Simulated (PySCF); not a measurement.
## Electronic structure of C$_{4}$H$_{7}$BrOSi$_{2}$ in real space

Input

```
{"job": {"kind": "uv", "xc": "B3LYP", "basis": "def2-SVPD", "nstates": 8, "ntriplets": 3}, "charge": 0, "multiplicity": 1}
C      2.913113    -0.949066     1.215928
C      2.137642    -0.668197     0.340827
Si     0.895922    -0.294733    -0.971721
O      0.513555     1.300482    -0.976067
Si    -0.882219     1.824028    -0.287287
C     -1.481492     0.152982     0.429953
C     -0.836556    -0.924480    -0.428845
Br    -0.776139    -2.669983     0.499901
H      3.597248    -1.188999     1.978833
H      1.270841    -0.662718    -2.326655
H     -1.715527     2.326740    -1.373762
H     -0.509191     2.789264     0.734770
H     -2.564308     0.030243     0.475956
H     -1.111623     0.066641     1.455112
H     -1.455680    -1.124214    -1.305822
```

Launched as:

```sh
OMP_NUM_THREADS=1 python probes_run.py task.json out
```

Geometry: GFN2-xTB.

Computed with PySCF 2.14.0, B3LYP/def2-SVPD, SCF density, gas phase.

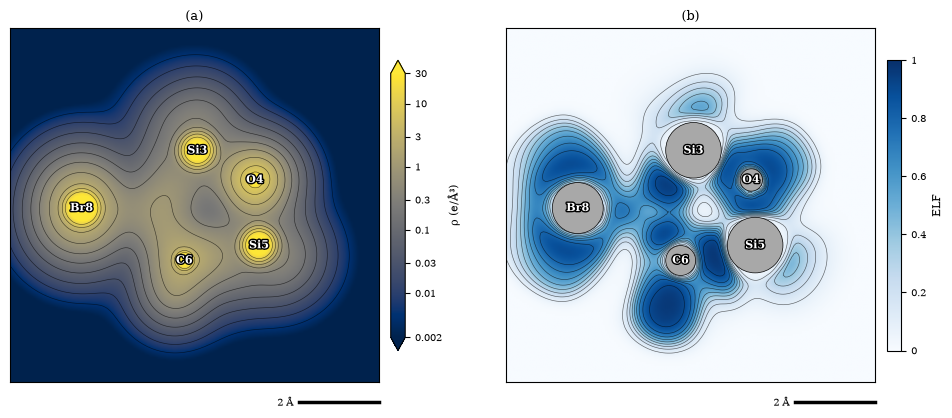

Figure 1. (a) electron density; (b) electron localisation function on the plane of atoms O4, Si5 and C6. Grey discs cover the atomic cores in the ELF map.

Read the bonding off the picture.

Atoms in the plane: Si, O, C and Br.
Si–O (1.64 Å): ρ at the midpoint is about 1.1 e/Å³; the ELF peaks at about 0.85 between the atoms; a polar covalent bond.
C–Si (1.91 Å): the density is about 0.92 e/Å³ at the midpoint; the ELF peaks at about 0.95 between the atoms; a covalent bond.
The ELF also peaks beside Br8 and O4, away from the bonds: lone-pair regions.

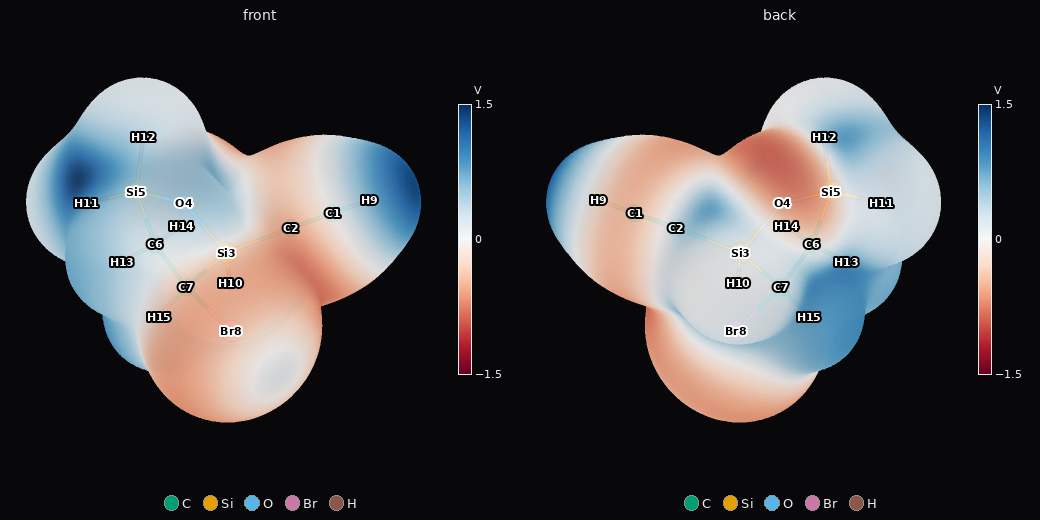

Figure 2. The electrostatic potential painted on the density surface at 0.001 e/bohr³, seen from the front and from behind; red is negative and blue positive.

Describe the electrostatic potential map.

The most negative region (about −0.9 V, or −21 kcal/mol for a unit charge) lies over O4, the most positive (about +1.4 V, or +32 kcal/mol for a unit charge) over Si5 and H9. Br8 shows a σ-hole: about +0.2 V at the tip opposite its bond, against about −0.6 V, or −14 kcal/mol for a unit charge on its flanks.

The TDDFT B3LYP/def2-SVPD run behind this (15 atoms in its input) took 91 s of wall time on one thread of AMD EPYC 7R43, with a peak memory of 0.98 GiB. The host was shared, so the time is rough.
